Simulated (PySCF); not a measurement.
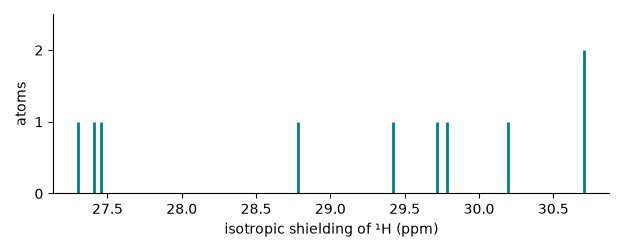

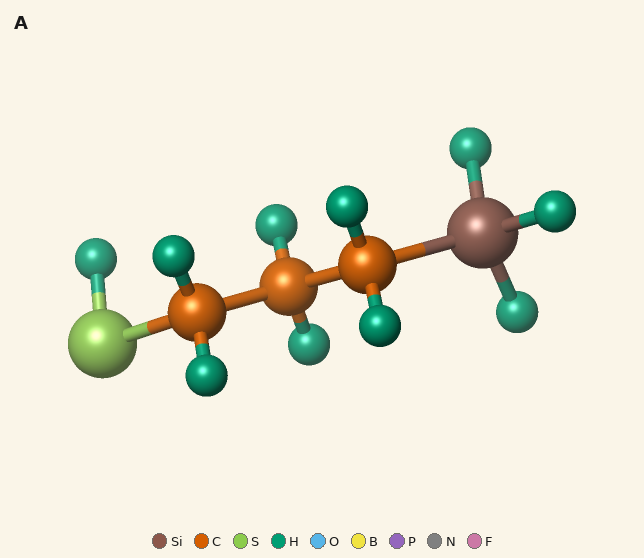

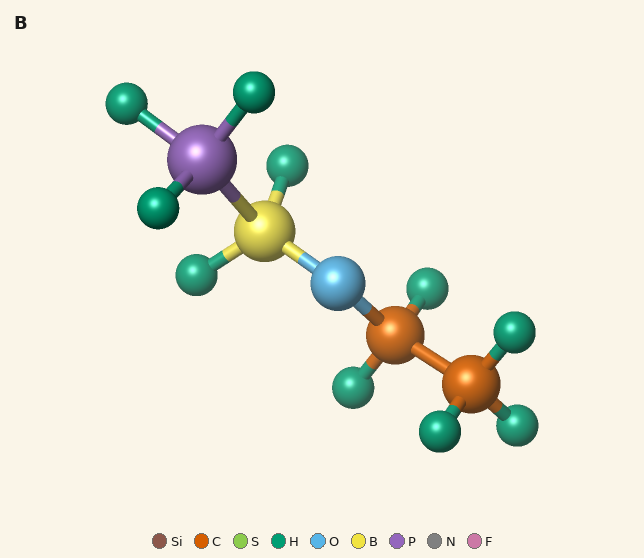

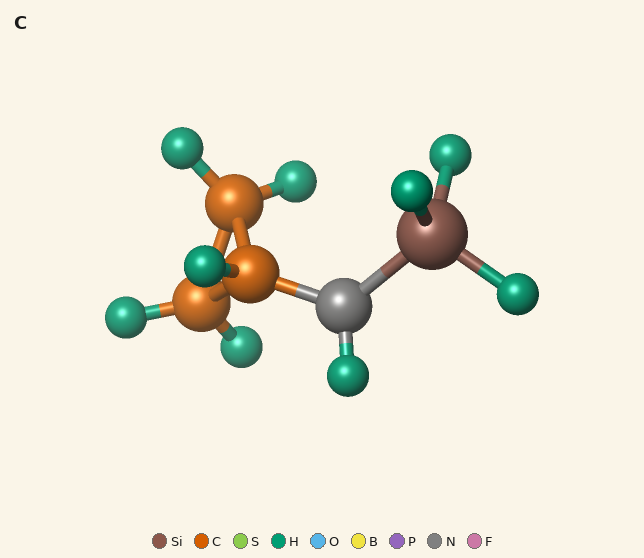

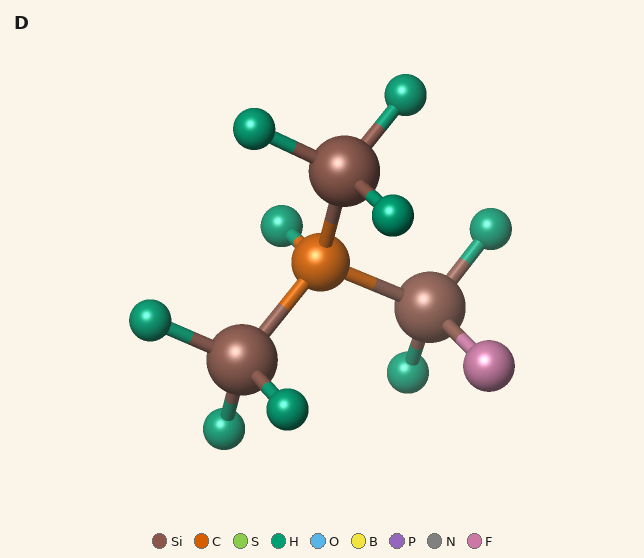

The sticks are computed shieldings of one of the molecules, for one fixed geometry (PBE0-D3(BJ)/def2-SVP) with near-equal lines merged to their mean. Low shielding means a high chemical shift. Method: GIAO PBE0/pcSseg-1 NMR shielding, non-relativistic, gas phase (PySCF 2.14.0).

**Match the spectrum to a structure.**

A, `[SiH3]CCCS`. Its 10 H atoms give lines at 27.30, 27.41, 27.46, 28.79, 29.42, 29.72, 29.79, 30.19, 30.71 (2 atoms) ppm.

Cost: 4 timed runs behind this (PBE0/pcSseg-1 NMR shielding; inputs of 14 to 15 atoms) took 11 to 14 s of wall time each, on one thread of Arm Neoverse V1 or Arm Neoverse V2. The hosts were shared, so the times are rough.
